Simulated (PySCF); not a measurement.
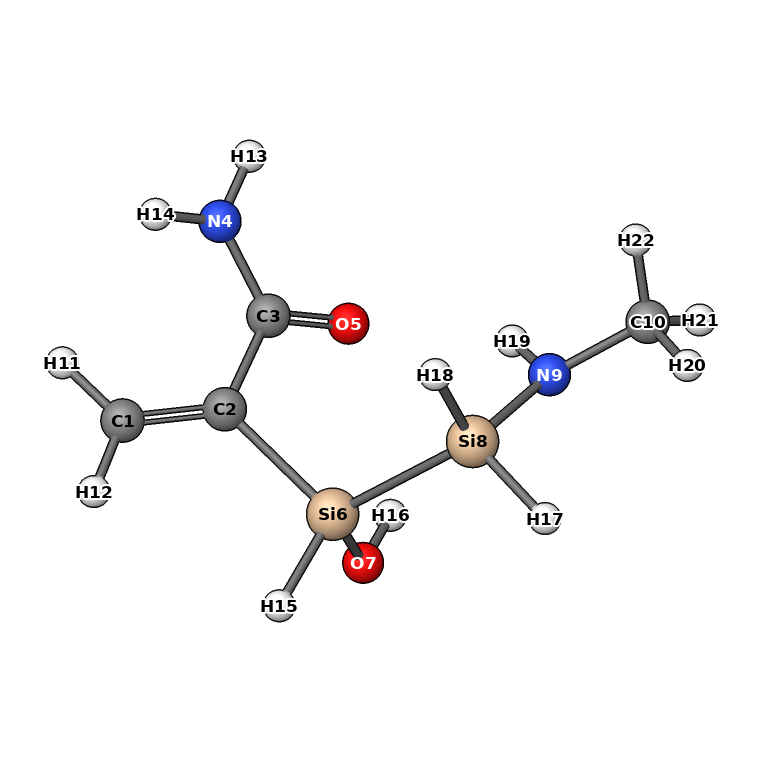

The questions are on isotropic NMR shieldings of the O atoms. The geometry was computed by an optimisation with GFN2-xTB. No frequency run is at hand to confirm it as a minimum. Level of theory: GIAO PBE0/pcSseg-1 NMR shielding, non-relativistic, gas phase (PySCF 2.14.0).

Give the isotropic NMR shieldings of the O atoms atom by atom.

| atom | σ (ppm) |
| --- | --- |
| O5 | −62.0 |
| O7 | 306.9 |

The geometry is semi-empirical. Around Si such bond lengths and angles can be off by a tenth of an ångström or more and by several degrees, and values that hang on the shape move with them.

The PBE0/pcSseg-1 NMR shielding run behind this (22 atoms in its input) took 2 min on one thread of Arm Neoverse N1, with a peak memory of 1 GiB. The host was shared with other jobs, which can slow a run.
